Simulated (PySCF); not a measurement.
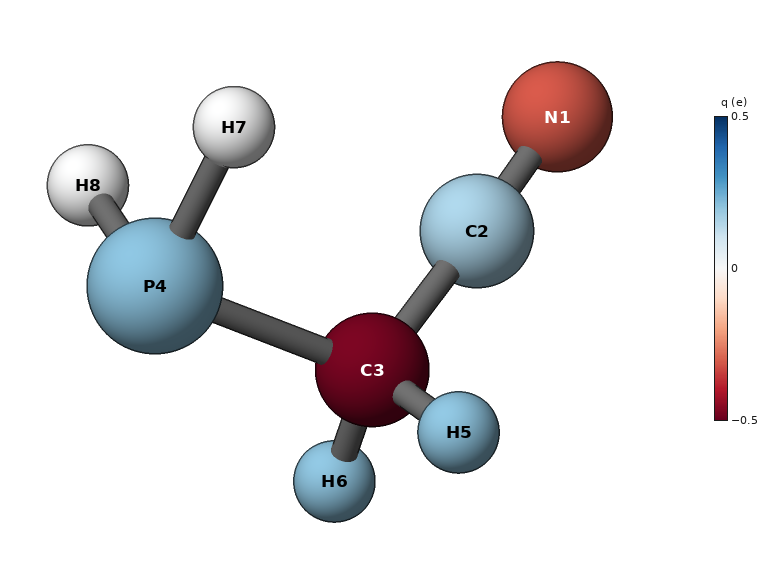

Atoms are coloured by their IAO charges. The geometry was computed by an optimisation with PBE0-D3(BJ)/def2-SVP. No frequency run is at hand to confirm it as a minimum. Level of theory: PBE0/pcSseg-1 in chloroform (IEF-PCM) (PySCF 2.14.0).

Which atom carries the highest charge (most positive or least negative)?

Answer. P4 (0.21 e).

And the lowest?

Answer. C3 (−0.47 e).

Give the IAO charges atom by atom.

| atom | value (e) |
| --- | --- |
| N1 | −0.31 |
| C2 | 0.16 |
| C3 | −0.47 |
| P4 | 0.21 |
| H5 | 0.20 |
| H6 | 0.20 |
| H7 | 0.00 |
| H8 | 0.00 |

The PBE0/pcSseg-1 NMR shielding run behind this (8 atoms in its input) took 5.4 s of wall time on one thread of Intel Xeon Platinum 8488C, with a peak memory of 0.46 GiB. The host was shared, so the time is rough.
